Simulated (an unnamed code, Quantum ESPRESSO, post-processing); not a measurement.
# Gate doping of Nb2COS MXene, 1 layer, part 4 of 7

How rigid are the bands of Nb2COS MXene, 1 layer under field-effect doping?

Quantum ESPRESSO 7.5; plane-wave DFT, PBE, GBRV ultrasoft pseudopotentials; geometry by the unnamed code with PAW datasets.

So far. Step 3 (Ground state: neutral sheet, no gate): The run needed 25 iterations to bring the estimated error under 1e-07 Ry. Step 6 (Band structure: neutral sheet, no gate): By band count these two levels touch or overlap: there is no gap, and they are no band edges.

## Step 7: Self-consistent run: charge -0.0344 e against a gate

gate = .true. adds a charged plate at zgate that balances tot_charge; a barrier (block_1 to block_2, block_height) keeps the electrons off it, and dipfield leaves the far side free of field. Negative tot_charge adds electrons. The total energies that the log prints beside a gate are not used here.

The input, g1.in:

```
&control
  prefix = 'g1'
  outdir = './out'
  pseudo_dir = './pseudo'
  calculation = 'scf'
  tprnfor = .true.
  tefield = .true.
  dipfield = .true.
  gate = .true.
/
&system
  ibrav = 0
  nat = 5
  ntyp = 4
  ecutwfc = 40
  ecutrho = 200
  occupations = 'smearing'
  smearing = 'fd'
  degauss = 0.004
  edir = 3
  emaxpos = 0.199998
  eopreg = 0.01
  eamp = 0.0
  zgate = 0.211998
  block = .true.
  block_1 = 0.138896
  block_2 = 0.285101
  block_height = 2.0
  tot_charge = -0.0344
  nbnd = 27
/
&electrons
  conv_thr = 1e-07
  mixing_beta = 0.4
  electron_maxstep = 120
  mixing_mode = 'local-TF'
  startingpot = 'file'
/
ATOMIC_SPECIES
  S   32.0600  s_pbe_v1.4.uspp.F.UPF
  Nb  92.9064  nb_pbe_v1.uspp.F.UPF
  C   12.0110  c_pbe_v1.2.uspp.F.UPF
  O   15.9990  o_pbe_v1.2.uspp.F.UPF
CELL_PARAMETERS angstrom
  3.19789447489774 -0.00000000000000 0.00000000000000
  -1.59894723744887 2.76945785388334 -0.00000000000000
  0.00000000000000 -0.00000000000000 27.35869525870000
ATOMIC_POSITIONS crystal
  S   0.333333333333 0.666666666667 0.405591227373
  Nb  0.666666666667 0.333333333333 0.466423228398
  C   0.000000000000 -0.000000000000 0.511495276994
  Nb  0.333333333333 0.666666666667 0.556587719802
  O   0.666666666667 0.333333333333 0.594606865733
K_POINTS automatic
  12 12 1 0 0 0
```

On the command line:

```
> cp -r out/g0.save out/g1.save
> OMP_NUM_THREADS=1 mpirun -n 4 pw.x -nk 4 -in g1.in > g1.out
```

Log:

```text
[banner, memory and clock lines left out]
Program PWSCF v.7.5 starts
[citation notice left out]

[...]
Message from routine setup:
[...]
bravais-lattice index     =            0
     lattice parameter (alat)  =       6.0431  a.u.
     unit-cell volume          =    1635.1247 (a.u.)^3
     number of atoms/cell      =            5
     number of atomic types    =            4
     number of electrons       =        42.03
     number of Kohn-Sham states=           27
     kinetic-energy cutoff     =      40.0000  Ry
     charge density cutoff     =     200.0000  Ry
     scf convergence threshold =      1.0E-07
     mixing beta               =       0.4000
     number of iterations used =            8  local-TF  mixing
     Exchange-correlation= SLA  PW   PBE  PBE
                           (   1   4   3   4   0   0   0)

[...]
PseudoPot. # 1 for S  read from file:
     ./pseudo/s_pbe_v1.4.uspp.F.UPF
     Pseudo is Ultrasoft + core correction, Zval =  6.0
     Generated by new atomic code, or converted to UPF format
     Using radial grid of  907 points,  6 beta functions with:
                l(1) =   0
                l(2) =   0
                l(3) =   1
                l(4) =   1
                l(5) =   2
                l(6) =   2
     Q(r) pseudized with  8 coefficients,  rinner =    1.300   1.300   1.300
                                                       1.300   1.300

     PseudoPot. # 2 for Nb read from file:
     ./pseudo/nb_pbe_v1.uspp.F.UPF
     Pseudo is Ultrasoft + core correction, Zval = 13.0
     Generated by new atomic code, or converted to UPF format
     Using radial grid of  887 points,  6 beta functions with:
                l(1) =   0
                l(2) =   0
                l(3) =   1
                l(4) =   1
                l(5) =   2
                l(6) =   2
     Q(r) pseudized with  6 coefficients,  rinner =    1.000   1.000   1.000
                                                       1.000   1.000

     PseudoPot. # 3 for C  read from file:
     ./pseudo/c_pbe_v1.2.uspp.F.UPF
     Pseudo is Ultrasoft + core correction, Zval =  4.0
     Generated by new atomic code, or converted to UPF format
     Using radial grid of  721 points,  4 beta functions with:
                l(1) =   0
                l(2) =   0
                l(3) =   1
                l(4) =   1
     Q(r) pseudized with  8 coefficients,  rinner =    1.100   1.100   1.100

     PseudoPot. # 4 for O  read from file:
     ./pseudo/o_pbe_v1.2.uspp.F.UPF
     Pseudo is Ultrasoft + core correction, Zval =  6.0
     Generated by new atomic code, or converted to UPF format
     Using radial grid of  737 points,  5 beta functions with:
                l(1) =   0
                l(2) =   0
                l(3) =   1
                l(4) =   1
                l(5) =   2
     Q(r) pseudized with  8 coefficients,  rinner =    0.900   0.900   0.900
                                                       0.900   0.900

     atomic species   valence    mass     pseudopotential
     S                 6.00    32.06000     S ( 1.00)
     Nb               13.00    92.90640     Nb( 1.00)
     C                 4.00    12.01100     C ( 1.00)
     O                 6.00    15.99900     O ( 1.00)

      6 Sym. Ops. (no inversion) found

                                    s                        frac. trans.

      isym =  1     identity

 cryst.   s( 1) = (     1          0          0      )
                  (     0          1          0      )
                  (     0          0          1      )

 cart.    s( 1) = (  1.0000000  0.0000000  0.0000000 )
                  (  0.0000000  1.0000000  0.0000000 )
                  (  0.0000000  0.0000000  1.0000000 )

      isym =  2     120 deg rotation - cryst. axis [0,0,1]

 cryst.   s( 2) = (     0          1          0      )
                  (    -1         -1          0      )
                  (     0          0          1      )

 cart.    s( 2) = ( -0.5000000 -0.8660254  0.0000000 )
                  (  0.8660254 -0.5000000  0.0000000 )
                  (  0.0000000  0.0000000  1.0000000 )

      isym =  3     120 deg rotation - cryst. axis [0,0,-1]

 cryst.   s( 3) = (    -1         -1          0      )
                  (     1          0          0      )
                  (     0          0          1      )

 cart.    s( 3) = ( -0.5000000  0.8660254  0.0000000 )
                  ( -0.8660254 -0.5000000  0.0000000 )
                  (  0.0000000  0.0000000  1.0000000 )

      isym =  4     inv. 180 deg rotation - cart. axis [1,0,0]

 cryst.   s( 4) = (    -1          0          0      )
                  (     1          1          0      )
                  (     0          0          1      )

 cart.    s( 4) = ( -1.0000000  0.0000000  0.0000000 )
                  (  0.0000000  1.0000000  0.0000000 )
                  (  0.0000000  0.0000000  1.0000000 )

      isym =  5     inv. 180 deg rotation - cryst. axis [0,1,0]

 cryst.   s( 5) = (     1          1          0      )
                  (     0         -1          0      )
                  (     0          0          1      )

 cart.    s( 5) = (  0.5000000  0.8660254  0.0000000 )
                  (  0.8660254 -0.5000000  0.0000000 )
                  (  0.0000000  0.0000000  1.0000000 )

      isym =  6     inv. 180 deg rotation - cryst. axis [1,1,0]

 cryst.   s( 6) = (     0         -1          0      )
                  (    -1          0          0      )
                  (     0          0          1      )

 cart.    s( 6) = (  0.5000000 -0.8660254  0.0000000 )
                  ( -0.8660254 -0.5000000  0.0000000 )
                  (  0.0000000  0.0000000  1.0000000 )

[...]
number of k points=    19  Fermi-Dirac smearing, width (Ry)=  0.0040
[...]
Dense  grid:    78179 G-vectors     FFT dimensions: (  27,  27, 240)

     Smooth grid:    55577 G-vectors     FFT dimensions: (  25,  25, 216)

[...]
total energy              =    -309.02529400 Ry
     estimated scf accuracy    <       0.00000046 Ry

     iteration # 20     ecut=    40.00 Ry     beta= 0.40
[...]
[...]
------------------
[...]
negative rho (up, down):  4.883E-03 0.000E+00

[...]
Dipole               -0.2941 Ry au,         -0.7476 Debye
[...]
total energy              =    -309.02529400 Ry
     estimated scf accuracy    <       0.00000019 Ry

     iteration # 21     ecut=    40.00 Ry     beta= 0.40
[...]
[...]
------------------
[...]
negative rho (up, down):  4.838E-03 0.000E+00

[...]
Dipole               -0.2935 Ry au,         -0.7459 Debye
[...]
total energy              =    -309.02529396 Ry
     estimated scf accuracy    <       0.00000014 Ry

     iteration # 22     ecut=    40.00 Ry     beta= 0.40
[...]
[...]
------------------
[...]
negative rho (up, down):  4.843E-03 0.000E+00

[...]
Dipole               -0.2926 Ry au,         -0.7437 Debye
[...]
End of self-consistent calculation

          k = 0.0000 0.0000 0.0000 (  6897 PWs)   bands (ev):

   -56.1802 -55.4286 -32.3890 -31.9808 -31.9808 -31.5108 -31.2899 -31.2899
   -18.7432 -13.7809 -11.4328  -6.6409  -5.6856  -5.6856  -4.3076  -3.3451
    -3.3451  -2.1978  -0.6493  -0.6493  -0.3710  -0.3710  -0.0313   1.3618
     1.3618   2.3848   2.9683

     occupation numbers
     1.0000   1.0000   1.0000   1.0000   1.0000   1.0000   1.0000   1.0000
     1.0000   1.0000   1.0000   1.0000   1.0000   1.0000   1.0000   1.0000
     1.0000   1.0000   1.0000   1.0000   0.9999   0.9999   0.9328   0.0000
     0.0000   0.0000   0.0000

          k = 0.0000 0.0962 0.0000 (  6935 PWs)   bands (ev):

   -56.1759 -55.4246 -32.3777 -32.0289 -31.9902 -31.5040 -31.3275 -31.2982
   -18.7127 -13.6879 -11.4365  -6.5260  -5.7177  -5.6117  -4.2211  -3.6380
    -3.3547  -2.1106  -1.3706  -1.1188  -0.4495   0.1070   0.4134   1.3879
     1.4766   2.5427   2.8401

     occupation numbers
     1.0000   1.0000   1.0000   1.0000   1.0000   1.0000   1.0000   1.0000
     1.0000   1.0000   1.0000   1.0000   1.0000   1.0000   1.0000   1.0000
     1.0000   1.0000   1.0000   1.0000   1.0000   0.5223   0.0039   0.0000
     0.0000   0.0000   0.0000

[...]
the Fermi energy is     0.1118 ev

!    total energy              =    -309.02529390 Ry
     estimated scf accuracy    <       0.00000010 Ry
     smearing contrib. (-TS)   =      -0.00150165 Ry
     internal energy E=F+TS    =    -309.02379224 Ry

     The total energy is F=E-TS. E is the sum of the following terms:
     one-electron contribution =   -3695.48479646 Ry
     hartree contribution      =    1849.25251427 Ry
     xc contribution           =     -56.23990211 Ry
     ewald contribution        =    1599.51752286 Ry
     electric field correction =       0.00065803 Ry
     gate field correction     =      -6.06978883 Ry

     convergence has been achieved in  22 iterations

     negative rho (up, down):  4.843E-03 0.000E+00

     Forces acting on atoms (cartesian axes, Ry/au):

     atom    1 type  1   force =     0.00000000    0.00000000   -0.00035989
     atom    2 type  2   force =     0.00000000    0.00000000    0.00158567
     atom    3 type  3   force =     0.00000000    0.00000000    0.00073784
     atom    4 type  2   force =     0.00000000    0.00000000   -0.00250558
     atom    5 type  4   force =     0.00000000    0.00000000    0.00054195
     The non-local contrib.  to forces
     atom    1 type  1   force =     0.00000000    0.00000000    0.20495991
     atom    2 type  2   force =     0.00000000    0.00000000   -0.01377051
     atom    3 type  3   force =     0.00000000    0.00000000   -0.04705184
     atom    4 type  2   force =     0.00000000    0.00000000   -0.07914078
     atom    5 type  4   force =    -0.00000000    0.00000000   -0.90770847
     The ionic contribution  to forces
     atom    1 type  1   force =     0.00000000   -0.00000000  -63.32552629
     atom    2 type  2   force =    -0.00000000    0.00000000  -67.84143622
     atom    3 type  3   force =     0.00000000   -0.00000000   -0.31865726
     atom    4 type  2   force =     0.00000000   -0.00000000   69.73444413
     atom    5 type  4   force =    -0.00000000    0.00000000   61.75117564
     The local contribution  to forces
     atom    1 type  1   force =     0.00000000   -0.00000000   63.05321448
     atom    2 type  2   force =    -0.00000000    0.00000000   67.70907595
     atom    3 type  3   force =     0.00000000    0.00000000    0.32561870
     atom    4 type  2   force =     0.00000000   -0.00000000  -69.77903292
     atom    5 type  4   force =    -0.00000000    0.00000000  -60.89392939
     The core correction contribution to forces
     atom    1 type  1   force =    -0.00000000    0.00000000   -0.01028180
     atom    2 type  2   force =     0.00000000   -0.00000000    0.00054468
     atom    3 type  3   force =     0.00000000   -0.00000000    0.00056082
     atom    4 type  2   force =    -0.00000000    0.00000000    0.00684825
     atom    5 type  4   force =    -0.00000000    0.00000000    0.00458751
     The Hubbard contrib.    to forces
     atom    1 type  1   force =     0.00000000    0.00000000    0.00000000
     atom    2 type  2   force =     0.00000000    0.00000000    0.00000000
     atom    3 type  3   force =     0.00000000    0.00000000    0.00000000
     atom    4 type  2   force =     0.00000000    0.00000000    0.00000000
     atom    5 type  4   force =     0.00000000    0.00000000    0.00000000
     The SCF correction term to forces
     atom    1 type  1   force =    -0.00000000    0.00000000    0.00002256
     atom    2 type  2   force =    -0.00000002    0.00000000    0.00142283
     atom    3 type  3   force =     0.00000000   -0.00000000    0.00034369
     atom    4 type  2   force =     0.00000001   -0.00000001    0.00066886
     atom    5 type  4   force =     0.00000000    0.00000000    0.00016746

     Gate contribution to forces:
     atom    1 type  1   force =     0.00000000    0.00000000    0.05025639
     atom    2 type  2   force =     0.00000000    0.00000000    0.08727076
     atom    3 type  3   force =     0.00000000    0.00000000    0.02192411
     atom    4 type  2   force =     0.00000000    0.00000000    0.05522869
     atom    5 type  4   force =     0.00000000    0.00000000    0.01925432

     Total force =     0.003124     Total SCF correction =     0.001618
     SCF correction compared to forces is large: reduce conv_thr to get better values

[...]
```

Hardware: 4 MPI ranks of Arm Neoverse V2, shared host.

This step gave:

| Property | Result |
| --- | --- |
| Fermi energy | 0.1118 eV |

The run needed 22 iterations to bring the estimated error under 1e-07 Ry.

## Step 8: Valence density

The input, g1.rho.in:

```
&inputpp
  prefix = 'g1'
  outdir = './out'
  filplot = 'g1.rho.dat'
  plot_num = 0
/
```

On the command line:

```
> OMP_NUM_THREADS=1 mpirun -n 4 pp.x -in g1.rho.in > g1.rho.out
```

Read from the output:

| Property | Result |
| --- | --- |
| electrons by integration | 42.03 e |

The density integrates to 42.034 electrons, as the 42.03 of the input ask.

## Step 9: Electrostatic potential

The potential should show the barrier, the kink at the plate, the step of the dipole correction and a flat far side.

The input, g1.pot.in:

```
&inputpp
  prefix = 'g1'
  outdir = './out'
  filplot = 'g1.pot.dat'
  plot_num = 11
/
```

On the command line:

```
> OMP_NUM_THREADS=1 mpirun -n 4 pp.x -in g1.pot.in > g1.pot.out
```

Log:

```text
[banner, memory and clock lines left out]
Program POST-PROC v.7.5 starts
[citation notice left out]

[...]
./out/g1.save/

[...]
negative rho (up, down):  4.843E-03 0.000E+00

     Adding external electric field

     Computed dipole along edir(3) :
        Dipole               -0.2926 Ry au,         -0.7437 Debye
        Dipole field         -0.0022 Ry au,

        Potential amp.        0.2302 Ry
        Total length         51.1834 bohr

     Calling punch_plot, plot_num =  11

     Adding external electric field

     Computed dipole along edir(3) :
        Dipole               -0.2926 Ry au,         -0.7437 Debye
        Dipole field         -0.0022 Ry au,

        Potential amp.        0.2302 Ry
        Total length         51.1834 bohr

     Writing data to file  g1.pot.dat
     Message from routine chdens:
     namelist plot not found or invalid, exiting
```

The potential energy, planar mean oscillates, so the rows of the table below give means over windows of 2 Å about each position, cut where the curve ends. Its maxima inside the range that stand out by 2 % of the span (Å: eV): 5.4: 32.8, 11.9: -5.15, 13.6: -8.65, 14.4: -8.69. Its minima: 11.2: -13.2, 12.8: -28.0, 14.0: -10.0, 15.3: -28.3.

Electrostatic potential energy of an electron, with the sawtooth; zero at the Fermi level. Table of potential energy, planar mean by z; means over each step:

| z (Å) | potential energy, planar mean (eV) |
| --- | --- |
| 0 | 5.60 |
| 2 | 5.60 |
| 4 | 20.1 |
| 6 | 30.9 |
| 8 | 13.1 |
| 10 | 0.648 |
| 12 | -14.7 |
| 14 | -12.7 |
| 16 | -12.8 |
| 18 | 5.35 |
| 20 | 5.60 |
| 22 | 5.60 |
| 24 | 5.60 |
| 26 | 5.60 |

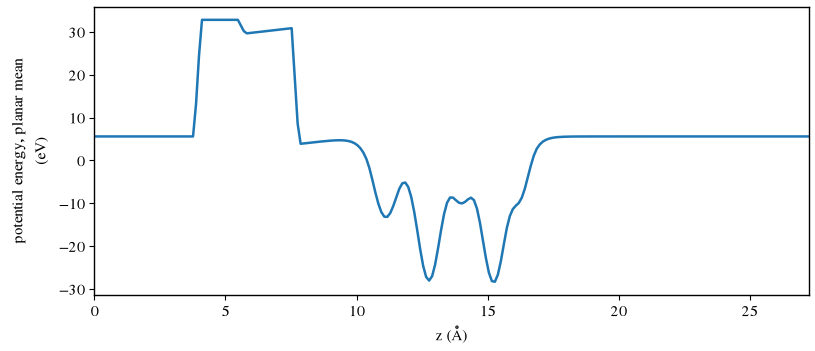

Potential energy, planar mean, plotted against z.

## Step 10: Induced charge

The planar mean oscillates, so the rows of the table below give means over windows of 2 Å about each position, cut where the curve ends. Its maxima inside the range that stand out by 2 % of the span (Å: e/Å³): 10.1: 0.00268, 12.8: 3.8e-4, 13.9: 1.4e-4, 15.2: 2.3e-4. Its minima: 12.2: -4.9e-4, 13.2: -7.3e-7, 14.5: -9.4e-5, 15.7: -1.4e-4.

Planar mean against z; means over each step:

| z (Å) | planar mean (e/Å³) |
| --- | --- |
| 4 | -5.9e-9 |
| 6 | -1.4e-6 |
| 8 | 9.2e-5 |
| 10 | 0.00166 |
| 12 | 1.5e-4 |
| 14 | 3.7e-5 |
| 16 | 6.2e-6 |
| 18 | 4.6e-7 |
| 20 | 0 |

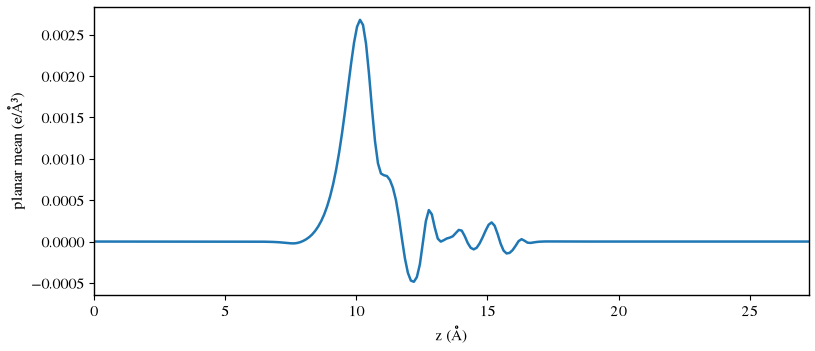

Planar mean against z.

The running integral, electrons below z by z:

| z (Å) | running integral, electrons below z (e/Å²) |
| --- | --- |
| 5.0 | -1.3e-8 |
| 7.5 | -1.1e-5 |
| 10.0 | 0.00179 |
| 12.5 | 0.00368 |
| 15.0 | 0.00388 |
| 17.5 | 0.00388 |
| 20.0 | 0.00388 |
| 22.5 | 0.00388 |
| 25.0 | 0.00388 |

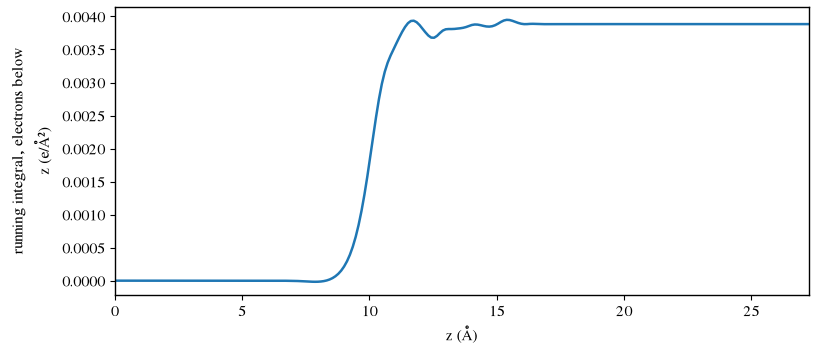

Running integral, electrons below z against z.

[end of part 4 of 7]

[Logs are printed without paths, hosts, clocks, repeated set-up lines and the standing remarks that a program may print on its own settings, such as how far it seeks lower states.]

[Hosts, paths, dates, database ids (printed as entryN), source tags and the programs' standing remarks are cut or masked in the printed files.]

[Maps of the electrostatic potential energy from the unnamed code leave out the sawtooth potential of an applied field or a dipole correction, so their vacuum need not be flat; planar profiles and work functions include it.]
